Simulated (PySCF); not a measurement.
Si2H5ClO: geometry relaxation

System: Si2H5ClO.
Method: PBE0-D3(BJ)/def2-SVP geometry optimisation, gas phase (PySCF 2.14.0).

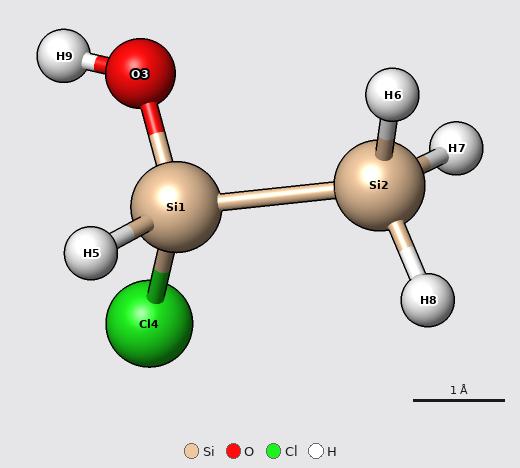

The input geometry (ball-and-stick view, seen at a tilt; atoms are numbered from 1 in the order of the input). Bond lengths as drawn: Cl–Si 2.07 Å, H–O 0.97 Å, H–Si 1.45 to 1.46 Å, O–Si 1.59 Å and Si–Si 2.32 Å.

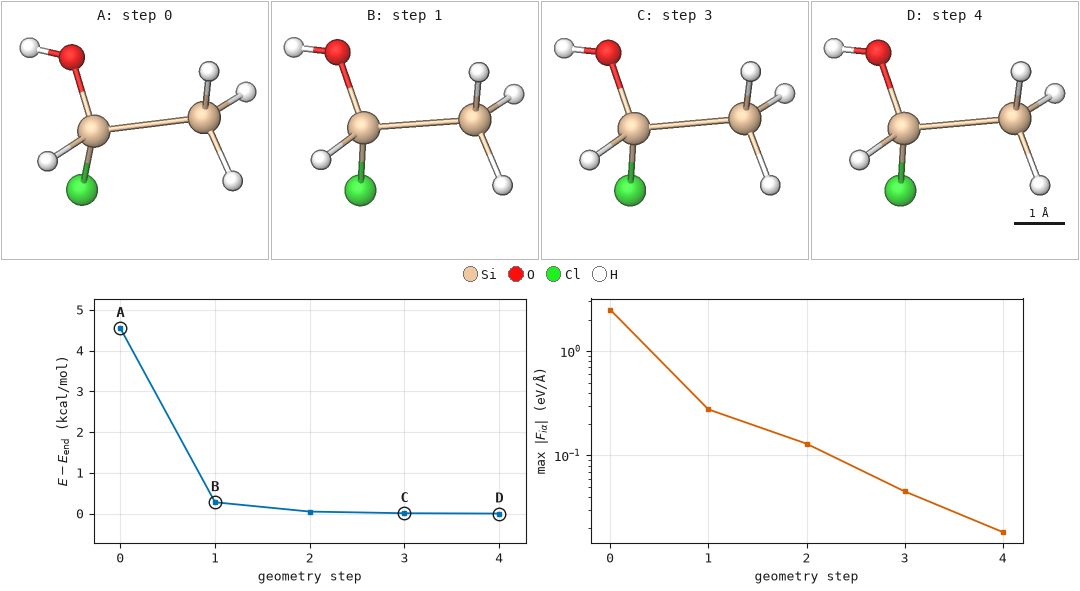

Frames of the relaxation (ball-and-stick view, seen at a tilt) above the curves, on which the letters mark them (steps are counted from 0).

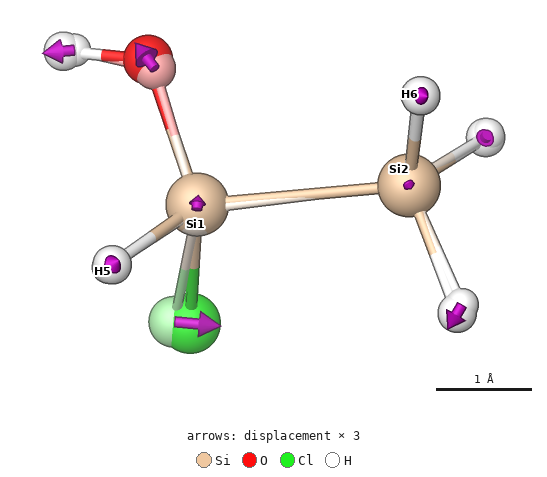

Start (faint) and end (solid) with the displacements as pink arrows, magnified 3 times (ball-and-stick view, seen at a tilt). The two geometries are laid on each other by the best rigid fit. After 4 geometry steps the energy has fallen by 4.55 kcal/mol. Largest force component: 2.5 eV/Å at the start, 0.018 eV/Å at the end. The atom that moves furthest after the best rigid fit is Cl4 (0.17 Å). Largest moves by element: Cl 0.17 Å, O 0.13 Å, H 0.12 Å, Si 0.06 Å. Among the contacts that change: Si1–O3 1.589 → 1.658 Å, Si1–H5 1.454 → 1.493 Å, Si2–H6 1.458 → 1.495 Å, Si1–Si2 2.324 → 2.333 Å. Among the angles that change: Si2–Si1–Cl4 113.3° → 108.2°, Si2–Si1–H5 119.2° → 114.8°, Si1–O3–H9 122.0° → 117.6°. (Atoms are counted from 1 in the order of the input.)

The input that produced these results follows, with the program's output.

Input:
```
{"job": {"xc": "PBE0", "basis": "def2-SVP", "d3": "d3bj", "grid": 2, "kind": "geom", "shake": 0.01}, "charge": 0, "multiplicity": 1}
Si     0.780010     0.345622     0.266056
Si    -1.463524    -0.111425    -0.134451
O      1.466813    -1.067416     0.030707
Cl     1.593296     1.704665    -1.072878
H      1.171728     0.902846     1.550318
H     -1.935238    -1.153334     0.769200
H     -1.723418    -0.555811    -1.501781
H     -2.276757     1.082043     0.096998
H      2.431338    -1.170339    -0.012717
```

The first line tells a small driver script what to run in PySCF; the rest is the geometry in Å.

Launch command:
```bash
OMP_NUM_THREADS=1 python <driver script> task.json out
```

The program's output:
```
step   0  E = -1116.63287901  max force = 0.048732
step   1  E = -1116.63968511  max force = 0.005381
step   2  E = -1116.64004991  max force = 0.002523
step   3  E = -1116.64011411  max force = 0.000878
step   4  E = -1116.64012698  max force = 0.000357
optimisation converged
```

Trajectory as extended XYZ (Å, eV, eV/Å), 5 frames, from step=0 to step=4:
```
9
Properties=species:S:1:pos:R:3:forces:R:3 step=0 energy=-30385.12831
Si    0.7800    0.3456    0.2661   -0.7692   1.6499  -0.2555
Si   -1.4635   -0.1114   -0.1344    0.1812   0.3975   0.0875
O     1.4668   -1.0674    0.0307    1.6388  -2.5059  -0.4406
Cl    1.5933    1.7047   -1.0729   -0.1075   0.2316  -0.2408
H     1.1717    0.9029    1.5503   -0.0751   0.3269   0.7780
H    -1.9352   -1.1533    0.7692   -0.1345  -0.5374   0.5149
H    -1.7234   -0.5558   -1.5018    0.1071  -0.1871  -0.6382
H    -2.2768    1.0820    0.0970   -0.3357   0.5563   0.1255
H     2.4313   -1.1703   -0.0127   -0.5052   0.0682   0.0692
9
Properties=species:S:1:pos:R:3:forces:R:3 step=1 energy=-30385.31352
Si    0.7998    0.2737    0.2647   -0.2359   0.2610   0.0637
Si   -1.4975   -0.0044   -0.0846    0.0979  -0.1438  -0.0375
O     1.5293   -1.1923    0.0376   -0.2729  -0.0754  -0.0774
Cl    1.4806    1.6730   -1.1200    0.0423  -0.0368   0.0140
H     1.1084    0.8470    1.6076    0.0992  -0.0060   0.0025
H    -1.9951   -1.0588    0.8505   -0.0572  -0.0188  -0.0247
H    -1.6947   -0.4353   -1.5015   -0.0492  -0.0154   0.0158
H    -2.2617    1.2564    0.1606    0.0991   0.0286   0.0072
H     2.4853   -1.2369    0.0682    0.2767   0.0066   0.0364
9
Properties=species:S:1:pos:R:3:forces:R:3 step=2 energy=-30385.32344
Si    0.7918    0.2835    0.2700   -0.0675   0.1297   0.0483
Si   -1.4964   -0.0174   -0.0878    0.0267  -0.0805  -0.0099
O     1.5179   -1.1846    0.0368    0.0239  -0.1027  -0.0554
Cl    1.4890    1.6712   -1.1170    0.0021  -0.0056   0.0087
H     1.1276    0.8498    1.6106    0.0245   0.0084  -0.0123
H    -2.0162   -1.0671    0.8419   -0.0164   0.0060  -0.0199
H    -1.7069   -0.4436   -1.5040   -0.0106  -0.0050   0.0110
H    -2.2315    1.2584    0.1600    0.0293   0.0322   0.0042
H     2.4792   -1.2279    0.0725   -0.0119   0.0174   0.0253
9
Properties=species:S:1:pos:R:3:forces:R:3 step=3 energy=-30385.32519
Si    0.7887    0.2861    0.2735   -0.0004   0.0273   0.0169
Si   -1.4947   -0.0248   -0.0901   -0.0076  -0.0069   0.0037
O     1.5129   -1.1848    0.0343    0.0241  -0.0452  -0.0293
Cl    1.4883    1.6726   -1.1128   -0.0088   0.0044   0.0003
H     1.1354    0.8523    1.6112    0.0010   0.0027  -0.0055
H    -2.0307   -1.0693    0.8353   -0.0037   0.0059  -0.0030
H    -1.7097   -0.4483   -1.5056    0.0043  -0.0006  -0.0009
H    -2.2097    1.2635    0.1575    0.0009   0.0071  -0.0029
H     2.4740   -1.2250    0.0798   -0.0097   0.0053   0.0207
9
Properties=species:S:1:pos:R:3:forces:R:3 step=4 energy=-30385.32554
Si    0.7886    0.2844    0.2741    0.0072  -0.0070   0.0052
Si   -1.4946   -0.0254   -0.0916   -0.0068   0.0094   0.0037
O     1.5136   -1.1872    0.0328    0.0120  -0.0078  -0.0184
Cl    1.4856    1.6736   -1.1107   -0.0075   0.0030  -0.0028
H     1.1368    0.8507    1.6112    0.0001  -0.0016   0.0000
H    -2.0377   -1.0669    0.8325   -0.0016   0.0039   0.0014
H    -1.7087   -0.4484   -1.5073    0.0050  -0.0002  -0.0024
H    -2.2033    1.2672    0.1540   -0.0021  -0.0005  -0.0046
H     2.4742   -1.2258    0.0878   -0.0062   0.0007   0.0178
```

Results in brief:

- outcome: converged
- total energy: −1116.640127 hartree
- dipole moment: 1.38 D
- point group: C1
- hardware: 1 CPU thread, shared host
- wall time: 29 s
- peak memory: 0.46 GiB

Hardware used: one thread of Arm Neoverse N1. The machine was shared with other jobs.
